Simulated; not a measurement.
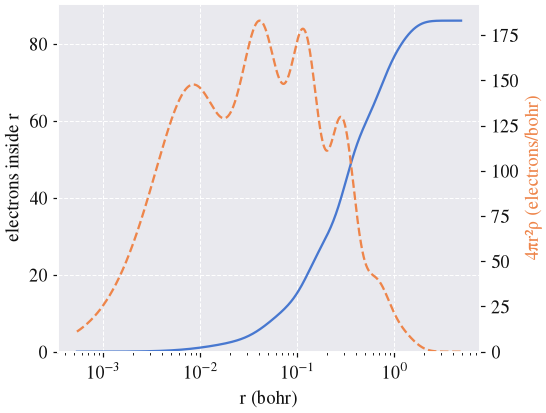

The Pu⁸⁺ ion in the configuration [Xe] 4f14 5d10 5f3 6s2 6p3 (5f5/2: 3, 6p1/2: 2, 6p3/2: 1). Level of theory: Dirac Kohn-Sham, PBE, spin-unpolarised, spherical densities, finite nucleus. Computed with the in-house radial solver.

The plot shows the number of electrons inside radius r (solid) and the radial density 4πr²ρ (dashed).

### Read the plot.

The count levels off at 86 electrons. Half of them lie within 0.306 bohr, 90 % within 1.03 bohr and 99 % within 1.89 bohr. The radial density has minima at 0.0175, 0.0720 and 0.202 bohr, where the count stands at 2.1, 10.9 and 30.2; these part the shells that the density resolves.

Cost: the run behind this took 0.19 s on one thread (processor not recorded).
